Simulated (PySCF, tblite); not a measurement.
# C7H13PSe: geometry, infrared bands and NMR shifts

Wanted: the infrared bands and NMR shifts of C7H13PSe (`C=C[C@@H]1CC[C@@H](C)[P@H]1=[Se]`), by calculation.

Computed with tblite 0.8.0 and PySCF 2.14.0, with density-fitted response routines of our own, on a single molecule in the gas phase. Atoms are numbered from 0 throughout.

## 1. The molecule as given

22 atoms, charge 0, multiplicity 1; geometry from: force field or distance geometry start.

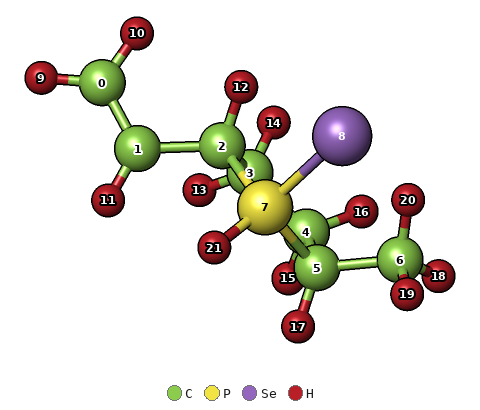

The starting geometry (carbon green, phosphorus yellow, selenium purple, hydrogen red), atoms numbered.

## 2. Relaxing the molecule with GFN2-xTB

Job settings and geometry (Å):

```
{"job": {"kind": "relax", "xc": "GFN2-xTB", "basis": "xTB"}, "charge": 0, "multiplicity": 1}
C      3.240800     1.086900    -0.431100
C      1.923700     1.242800    -0.676400
C      1.002400     0.455300     0.195100
C      0.626800    -0.780200    -0.533000
C     -0.790500    -1.046300    -0.626600
C     -1.661500     0.073400    -0.228200
C     -2.577600    -0.425600     0.873800
P     -0.545900     1.279500     0.557800
Se    -0.716100     1.128900     2.661500
H      3.997100     1.608400    -0.991300
H      3.530300     0.414900     0.363900
H      1.535400     1.888000    -1.441800
H      1.504600     0.226700     1.158900
H      1.101800    -0.742000    -1.548000
H      1.125600    -1.631600    -0.015300
H     -1.037500    -1.273100    -1.697700
H     -1.060700    -1.967700    -0.064000
H     -2.217400     0.487000    -1.070300
H     -3.049100    -1.385100     0.641100
H     -3.307900     0.392000     1.041100
H     -1.964300    -0.461700     1.803600
H     -0.670300     2.560500     0.026000
```

On the command line:

```
$ OMP_NUM_THREADS=1 python probes_run.py task.json out
```

The driver reads the jobs from task.json and runs them one after another.

Output:

```text
step      E/eV     max force
  0    -742.06780    3.890
  1    -742.48049    2.211
  2    -742.61197    1.355
  3    -742.75558    1.179
  4    -742.89915    0.729
  5    -742.95291    0.634
  6    -743.00155    0.550
  7    -743.04312    0.614
  8    -743.08318    0.505
  9    -743.11305    0.303
 10    -743.13383    0.304
 11    -743.15191    0.274
 12    -743.17457    0.362
 13    -743.19591    0.346
 14    -743.21066    0.224
 15    -743.22050    0.198
 16    -743.22870    0.182
 17    -743.23634    0.189
 18    -743.24334    0.150
 19    -743.24833    0.144
 20    -743.25209    0.126
 21    -743.25639    0.144
 22    -743.26194    0.206
 23    -743.26774    0.196
 24    -743.27302    0.152
 25    -743.27823    0.162
 26    -743.28456    0.171
 27    -743.29267    0.180
 28    -743.30152    0.206
 29    -743.30996    0.195
 30    -743.31792    0.214
 31    -743.32551    0.205
 32    -743.33248    0.211
 33    -743.33847    0.153
 34    -743.34392    0.138
 35    -743.35001    0.149
 36    -743.35727    0.227
 37    -743.36473    0.309
 38    -743.37169    0.304
 39    -743.37877    0.252
 40    -743.38803    0.187
 41    -743.40177    0.197
 42    -743.41199    0.234
 43    -743.42711    0.296
 44    -743.44363    0.313
 45    -743.45722    0.367
 46    -743.47849    0.381
 47    -743.49366    0.313
 48    -743.51322    0.258
 49    -743.52192    0.217
 50    -743.53475    0.224
 51    -743.54076    0.154
 52    -743.54547    0.140
 53    -743.54872    0.131
 54    -743.55183    0.144
 55    -743.55479    0.142
 56    -743.55768    0.122
 57    -743.56013    0.081
 58    -743.56174    0.075
 59    -743.56370    0.085
 60    -743.56522    0.074
 61    -743.56640    0.070
 62    -743.56729    0.058
 63    -743.56817    0.061
 64    -743.56916    0.078
 65    -743.57020    0.078
 66    -743.57119    0.070
 67    -743.57217    0.075
 68    -743.57316    0.059
 69    -743.57403    0.057
 70    -743.57462    0.045
 71    -743.57500    0.035
 72    -743.57533    0.036
 73    -743.57568    0.034
 74    -743.57601    0.035
 75    -743.57631    0.035
 76    -743.57662    0.040
 77    -743.57700    0.044
 78    -743.57746    0.054
 79    -743.57792    0.053
 80    -743.57840    0.042
 81    -743.57896    0.062
 82    -743.57967    0.057
 83    -743.58044    0.059
 84    -743.58110    0.058
 85    -743.58159    0.048
 86    -743.58201    0.050
 87    -743.58237    0.046
 88    -743.58264    0.032
 89    -743.58283    0.034
 90    -743.58300    0.036
 91    -743.58319    0.034
 92    -743.58338    0.036
 93    -743.58356    0.038
 94    -743.58372    0.031
 95    -743.58385    0.027
 96    -743.58397    0.023
 97    -743.58408    0.027
 98    -743.58421    0.029
 99    -743.58437    0.032
100    -743.58457    0.036
101    -743.58474    0.033
102    -743.58486    0.025
103    -743.58496    0.031
104    -743.58507    0.029
105    -743.58522    0.034
106    -743.58536    0.028
107    -743.58547    0.031
108    -743.58556    0.025
109    -743.58564    0.020
110    -743.58572    0.018
111    -743.58578    0.020
112    -743.58584    0.022
113    -743.58592    0.026
114    -743.58603    0.028
115    -743.58615    0.024
116    -743.58624    0.020
117    -743.58631    0.020
118    -743.58637    0.017
119    -743.58644    0.017
120    -743.58650    0.014
121    -743.58655    0.013
122    -743.58659    0.015
123    -743.58665    0.015
124    -743.58673    0.017
125    -743.58681    0.021
126    -743.58690    0.032
127    -743.58700    0.026
128    -743.58713    0.022
129    -743.58728    0.024
130    -743.58743    0.027
131    -743.58757    0.044
132    -743.58770    0.026
133    -743.58787    0.023
134    -743.58802    0.022
135    -743.58810    0.019
136    -743.58816    0.019
137    -743.58820    0.013
138    -743.58823    0.010
```

Hardware: 1 thread of Arm Neoverse N1, shared host.

Step by step: (not every step is listed)

| step | energy from step 0 (eV) | largest force (eV/Å) |
| --- | --- | --- |
| 0 | 0.0000 | 3.8899 |
| 1 | -0.4127 | 2.2106 |
| 2 | -0.5442 | 1.3548 |
| 3 | -0.6878 | 1.1787 |
| 4 | -0.8313 | 0.7294 |
| 5 | -0.8851 | 0.6339 |
| 6 | -0.9337 | 0.5497 |
| 7 | -0.9753 | 0.6137 |
| 8 | -1.0154 | 0.5053 |
| 20 | -1.1843 | 0.1260 |
| 32 | -1.2647 | 0.2106 |
| 44 | -1.3758 | 0.3132 |
| 56 | -1.4899 | 0.1225 |
| 68 | -1.5054 | 0.0588 |
| 80 | -1.5106 | 0.0417 |
| 92 | -1.5156 | 0.0356 |
| 104 | -1.5173 | 0.0293 |
| 116 | -1.5184 | 0.0195 |
| 128 | -1.5193 | 0.0216 |
| 133 | -1.5201 | 0.0235 |
| 134 | -1.5202 | 0.0225 |
| 135 | -1.5203 | 0.0190 |
| 136 | -1.5204 | 0.0185 |
| 137 | -1.5204 | 0.0125 |
| 138 | -1.5204 | 0.0097 |

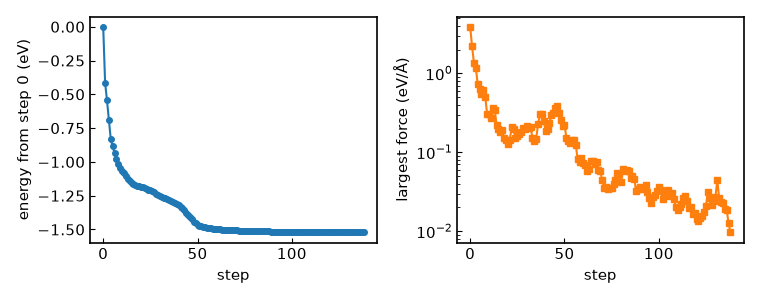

Energy and largest force along the relaxation.

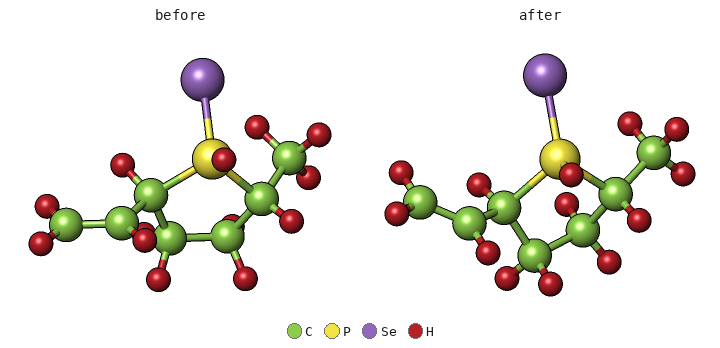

Before and after, at one scale.

Distances of close pairs at the start and the end, largest changes first:

| bond | before (Å) | after (Å) | change (Å) |
| --- | --- | --- | --- |
| C3–C4 | 1.445 | 1.526 | +0.081 |
| C2–P7 | 1.791 | 1.865 | +0.073 |
| C4–C5 | 1.473 | 1.531 | +0.058 |
| C5–P7 | 1.821 | 1.869 | +0.048 |
| C2–C3 | 1.482 | 1.530 | +0.048 |
| P7–Se8 | 2.116 | 2.075 | -0.041 |
| C4–H15 | 1.122 | 1.091 | -0.031 |
| C3–H13 | 1.121 | 1.093 | -0.028 |

The final coordinates are the input of the step that follows.

## 3. Harmonic vibrations with GFN2-xTB

Job settings and geometry (Å):

```
{"job": {"kind": "ir", "xc": "GFN2-xTB", "basis": "xTB"}, "charge": 0, "multiplicity": 1}
C      3.246969     1.460729    -0.020146
C      2.131550     1.099146    -0.629109
C      1.125881     0.169555    -0.044084
C      0.513701    -0.838006    -1.019793
C     -0.812052    -1.295494    -0.417565
C     -1.626384    -0.040863    -0.090026
C     -2.767655    -0.281196     0.882572
P     -0.339076     1.119073     0.610863
Se    -0.343000     1.559721     2.638083
H      3.936986     2.156846    -0.464394
H      3.510248     1.076428     0.951436
H      1.880038     1.501833    -1.603139
H      1.550321    -0.345161     0.827386
H      0.331739    -0.356376    -1.983801
H      1.190405    -1.678211    -1.181339
H     -1.357234    -1.949511    -1.099769
H     -0.617889    -1.848179     0.505537
H     -2.008346     0.405779    -1.015417
H     -3.447967    -1.037844     0.496437
H     -3.325373     0.638303     1.050461
H     -2.378106    -0.617755     1.842572
H     -0.405166     2.232116    -0.237612
```

Output:

```text
mode    cm-1     km/mol
  1      26.3      0.66
  2      48.9      0.71
  3     111.9      1.68
  4     129.0      1.18
  5     181.3      0.22
  6     195.4      0.22
  7     201.1      1.10
  8     284.3      1.63
  9     296.4      1.48
 10     352.0      2.79
 11     408.3      3.86
 12     429.7      2.65
 13     514.8      2.43
 14     522.2     10.87
 15     601.6     23.02
 16     651.4     29.01
 17     720.6     31.40
 18     778.6     28.83
 19     811.9    260.62
 20     874.9     56.98
 21     892.7     15.27
 22     899.3      1.22
 23     950.9      7.57
 24     959.5      9.47
 25     994.5      6.06
 26    1012.2     17.38
 27    1029.1      4.92
 28    1048.6      2.09
 29    1093.9      8.37
 30    1116.6     14.08
 31    1124.1     39.41
 32    1150.8     17.40
 33    1174.9      0.90
 34    1200.5      0.94
 35    1229.7      7.89
 36    1247.1      0.79
 37    1265.3      0.82
 38    1296.8      4.82
 39    1317.7      0.82
 40    1326.9      0.54
 41    1410.2      2.63
 42    1410.4      6.80
 43    1476.2      1.93
 44    1483.1      6.33
 45    1485.1      7.48
 46    1487.3      5.55
 47    1699.7     19.10
 48    2176.1    238.90
 49    2899.7      2.52
 50    2903.1     33.80
 51    2961.5      2.91
 52    2971.9     55.95
 53    2986.2     20.26
 54    2993.1     46.11
 55    3018.1     18.40
 56    3024.9     39.08
 57    3030.7     10.80
 58    3040.4     29.81
 59    3105.5      9.71
 60    3135.3     34.77
```

The strongest bands and the atoms that carry them (share of the mass-weighted mode):

| cm⁻¹ | km/mol | atoms |
| --- | --- | --- |
| 812 | 260.6 | H21 67 % |
| 875 | 57.0 | H21 15 %, C5 10 % |
| 1124 | 39.4 | C5 25 %, C6 12 %, C2 12 %, H17 10 % |
| 2176 | 238.9 | H21 97 % |
| 2972 | 56.0 | H13 45 %, H16 45 % |
| 2993 | 46.1 | H14 68 %, H15 20 % |
| 3025 | 39.1 | H18 77 %, H19 14 % |
| 3135 | 34.8 | H9 63 %, H10 27 % |

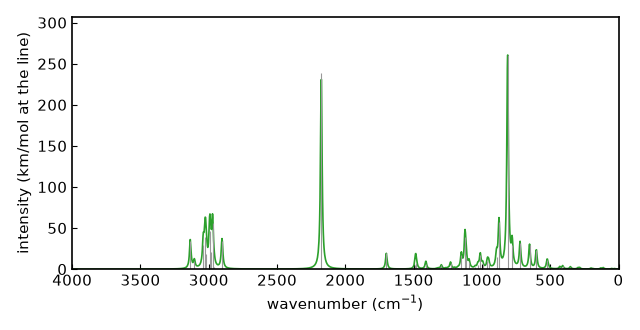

The infrared spectrum from these modes, unscaled. Lines are broadened to a width of 14 cm⁻¹ (Lorentzian).

## 4. NMR shieldings: PBE0/pcSseg-1

Settings changed since step 3:

```diff
@@ -1,2 +1,2 @@
-{"job": {"kind": "ir", "xc": "GFN2-xTB", "basis": "xTB"}, "charge": 0, "multiplicity": 1}
+{"job": {"kind": "nmr", "xc": "PBE0", "basis": "pcSseg-1"}, "charge": 0, "multiplicity": 1}
 C      3.246969     1.460729    -0.020146
```

With the program's defaults for keys left out, this is: GIAO PBE0/pcSseg-1 NMR shielding, non-relativistic, gas phase.

Output:

```text
coarse grid: 82144 points
cycle   1  E = -3016.3569290036  dE =  2.146e-01  |g| = 7.650e-01  |ddm| = 4.411e+00
cycle   2  E = -3016.3378471315  dE =  1.908e-02  |g| = 5.923e-01  |ddm| = 1.527e+00
cycle   3  E = -3016.4120267705  dE = -7.418e-02  |g| = 2.643e-01  |ddm| = 1.186e+00
cycle   4  E = -3016.4299519317  dE = -1.793e-02  |g| = 6.837e-02  |ddm| = 4.267e-01
cycle   5  E = -3016.4309390910  dE = -9.872e-04  |g| = 2.111e-02  |ddm| = 9.677e-02
cycle   6  E = -3016.4310544508  dE = -1.154e-04  |g| = 4.138e-03  |ddm| = 2.607e-02
cycle   7  E = -3016.4310579582  dE = -3.507e-06  |g| = 1.587e-03  |ddm| = 6.264e-03
final grid: 173296 points
cycle   8  E = -3016.4311785048  dE =  8.539e-07  |g| = 2.531e-03  |ddm| = 7.095e-03
cycle   9  E = -3016.4311756156  dE =  2.889e-06  |g| = 4.161e-03  |ddm| = 9.712e-03
cycle  10  E = -3016.4311803446  dE = -4.729e-06  |g| = 2.360e-04  |ddm| = 5.942e-03
cycle  11  E = -3016.4311803564  dE = -1.178e-08  |g| = 5.192e-05  |ddm| = 2.452e-04
cycle  12  E = -3016.4311803571  dE = -7.171e-10  |g| = 1.529e-05  |ddm| = 8.944e-05
converged SCF energy = -3016.4311803571

GIAO shielding tensors (ppm)
atom      isotropic    diamagn.    paramagn.     s11        s22        s33       span
  0 C       61.331     251.583    -190.252    -50.140     75.160    158.975    209.115
  1 C       43.773     254.692    -210.919    -72.824     59.026    145.115    217.939
  2 C      122.207     255.587    -133.380    106.991    115.047    144.582     37.591
  3 C      150.062     248.735     -98.673    129.469    155.651    165.065     35.596
  4 C      147.974     250.736    -102.761    121.140    154.635    168.147     47.007
  5 C      148.097     257.933    -109.836    129.016    153.974    161.302     32.286
  6 C      170.008     243.651     -73.643    163.629    164.632    181.764     18.135
  7 P      276.909     966.072    -689.162    137.192    285.416    408.120    270.928
  8 Se    2333.226    3001.440    -668.214   2144.124   2284.931   2570.623    426.499
  9 H       26.252      27.165      -0.913     23.115     25.113     30.529      7.414
 10 H       25.929      30.916      -4.987     21.692     24.977     31.117      9.425
 11 H       25.894      31.171      -5.276     23.149     24.799     29.735      6.586
 12 H       29.139      34.960      -5.822     26.862     28.800     31.754      4.892
 13 H       30.283      32.907      -2.624     25.895     28.597     36.358     10.464
 14 H       29.513      31.246      -1.734     24.620     27.175     36.743     12.124
 15 H       29.628      31.726      -2.098     24.151     27.884     36.850     12.700
 16 H       30.231      33.011      -2.780     26.936     28.814     34.943      8.007
 17 H       29.749      33.794      -4.045     25.801     27.668     35.777      9.975
 18 H       30.479      27.932       2.548     25.180     28.181     38.077     12.897
 19 H       30.460      28.166       2.294     25.401     28.050     37.931     12.530
 20 H       30.061      29.217       0.844     24.693     31.257     34.233      9.540
 21 H       24.931      30.274      -5.343     20.448     22.088     32.258     11.811
```

It took 2.1 min on 1 thread of Arm Neoverse N1, shared host; peak memory 1.1 GiB.

Shifts follow as δ = σ(reference) − σ, with reference shieldings (ppm) from runs at the same level and on the same kind of geometry: 1H TMS 31.72, 13C TMS 186.9, 31P H3PO4 318.4, 77Se Me2Se 1758. The references are single molecules in the gas phase, so shifts against H2O, NH3, PH3, H3PO4 or CFCl3 are not on the usual liquid scales and can be off by tens of ppm. Atoms listed in one row are averaged.

| atoms | environment | σ (ppm) | δ (ppm) |
| --- | --- | --- | --- |
| C1 | alkene CH | 43.8 | 143.2 |
| C0 | terminal =CH2 carbon | 61.3 | 125.6 |
| C2 | allylic sp3 CH bonded to P | 122.2 | 64.7 |
| C4 | sp3 CH2 in a ring | 148.0 | 39.0 |
| C5 | sp3 CH bonded to P | 148.1 | 38.8 |
| C3 | sp3 CH2 in a ring | 150.1 | 36.9 |
| C6 | methyl carbon | 170.0 | 16.9 |
| H21 | hydrogen on a phosphorus bonded to 2 C, Se, in a 5-membered ring | 24.93 | 6.79 |
| H11 | hydrogen on an alkene CH | 25.89 | 5.82 |
| H10 | hydrogen on a terminal =CH2 carbon | 25.93 | 5.79 |
| H9 | hydrogen on a terminal =CH2 carbon | 26.25 | 5.46 |
| H12 | hydrogen on an allylic sp3 CH bonded to P | 29.14 | 2.58 |
| H14 | hydrogen on an sp3 CH2 in a ring | 29.51 | 2.20 |
| H15 | hydrogen on an sp3 CH2 in a ring | 29.63 | 2.09 |
| H17 | hydrogen on an sp3 CH bonded to P | 29.75 | 1.97 |
| H16 | hydrogen on an sp3 CH2 in a ring | 30.23 | 1.49 |
| H13 | hydrogen on an sp3 CH2 in a ring | 30.28 | 1.43 |
| H18, H19, H20 | hydrogen on a methyl carbon | 30.33 | 1.38 |
| P7 | phosphorus bonded to 2 C, Se, H, in a 5-membered ring | 276.9 | 41.5 |
| Se8 | selenium bonded to P | 2333 | -575 |

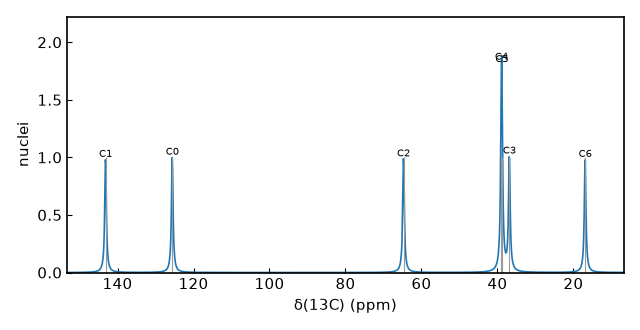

13C lines at the computed shifts, without couplings. Lines are broadened to a width of 0.50 ppm (Lorentzian).

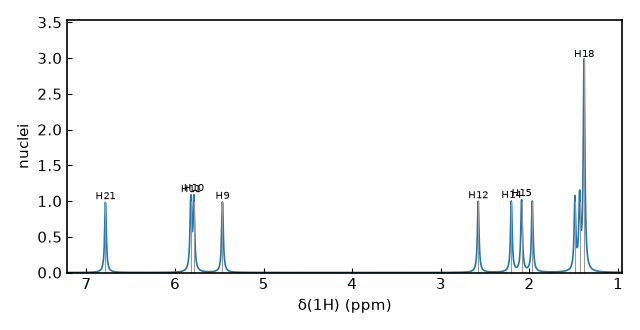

1H lines at the computed shifts, without couplings. Lines are broadened to a width of 0.02 ppm (Lorentzian).

Charges from the same density, by scheme (e):

| atoms | Mulliken | IAO | Hirshfeld | ESP fit |
| --- | --- | --- | --- | --- |
| C0 | -0.11 | -0.31 | -0.10 | -0.36 |
| C1 | -0.17 | -0.14 | -0.05 | -0.25 |
| C2 | -0.51 | -0.31 | -0.06 | 0.13 |
| C3 | -0.11 | -0.26 | -0.07 | -0.17 |
| C4 | -0.16 | -0.26 | -0.07 | -0.21 |
| C5 | -0.58 | -0.31 | -0.06 | 0.37 |
| C6 | -0.17 | -0.42 | -0.13 | -0.61 |
| P7 | 0.59 | 0.83 | 0.29 | -0.35 |
| Se8 | -0.43 | -0.54 | -0.29 | -0.23 |

ESP fit charges:

C0 -0.36; C1 -0.25; C2 0.13; C3 -0.17; C4 -0.21; C5 0.37; C6 -0.61; P7 -0.35; Se8 -0.23; H9 0.18; H10 0.17; H11 0.17; H12 0.12; H13 0.07; H14 0.09; H15 0.07; H16 0.11; H17 0.03; H18 0.15; H19 0.17; H20 0.15; H21 0.19

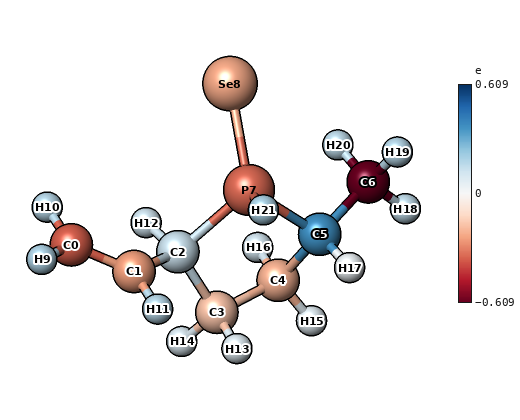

ESP fit charges, as colours on the atoms.

Mayer bond orders: C0–C1 1.98, C1–C2 0.99, C2–C3 0.97, C3–C4 1.03, C4–C5 0.98, C5–C6 1.04, C5–P7 0.83, P7–Se8 1.59, P7–C2 0.84.

Ring of atoms C2, C3, C4, C5, P7: NICS(0) -5.1, NICS(1) -3.9, NICS(1)zz -1.1 ppm (means of both faces).

Orbitals, density, ELF and potential are computed afterwards from the orbital file.

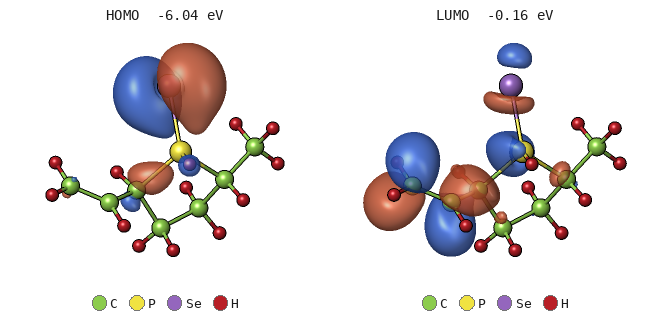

Frontier orbitals at PBE0/pcSseg-1; each surface holds 70 % of the orbital's density, blue and red mark the sign.

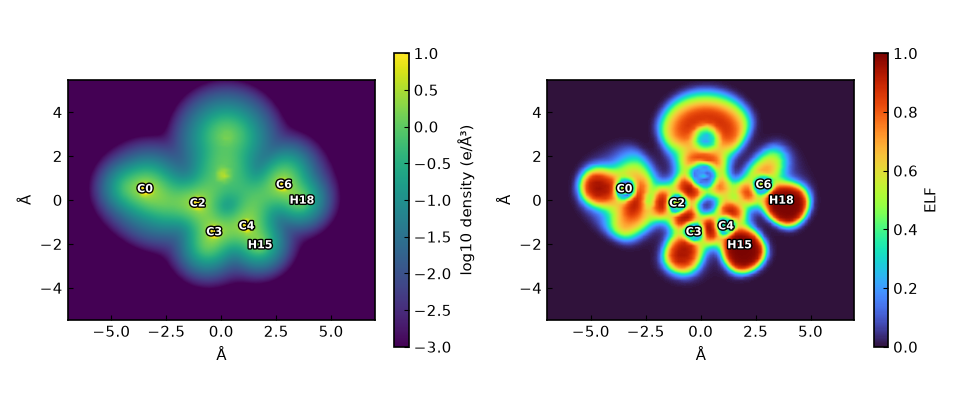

Density (left) and ELF (right) in a plane through or near 7 of the atoms.

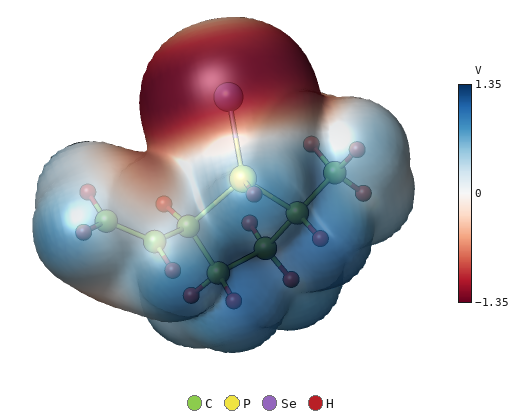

Electrostatic potential on the surface of density 0.002 e/bohr³; red is low, blue high. It runs from -1.35 V near Se8 to 1.13 V near H13.

## 5. Results

| quantity | value |
| --- | --- |
| strongest single infrared mode (GFN2-xTB) | 812 cm⁻¹, 261 km/mol |
| zero-point energy (GFN2-xTB) | 113.2 kcal/mol |
| 13C shifts against TMS (PBE0/pcSseg-1) | 143.2, 125.6, 64.7, 39.0, 38.8, 36.9, 16.9 ppm |
| 1H shifts against TMS (PBE0/pcSseg-1, means over atoms taken as alike) | 6.79, 5.82, 5.79, 5.46, 2.58, 2.20, 2.09, 1.97, 1.49, 1.43, 1.38 ppm |
| 31P shifts against H3PO4 (PBE0/pcSseg-1) | 41.5 ppm |
| 77Se shifts against Me2Se (PBE0/pcSseg-1) | -575 ppm |
| surface potential, least and greatest | -1.35 V and 1.13 V |

The optimisation took 138 steps and gained 1.520 eV; among the close pairs (by a distance rule), C3–C4 changed most, from 1.445 to 1.526 Å. No mode is imaginary among the 60: a minimum at this level. The strongest single mode, at 812 cm⁻¹, moves mainly H21. GFN2-xTB is a fitted tight-binding method: band positions and strengths are rough. Its intensities can rank the bands wrongly. The most deshielded carbon is C1 (alkene CH), at 143.2 ppm: as expected for a trigonal carbon in a double bond. At PBE0/pcSseg-1: The widest tensor belongs to Se8: span 426 ppm, with a paramagnetic part of -668 ppm. Spin-orbit coupling is left out, which matters for shieldings and couplings at and beside the heavy atoms.
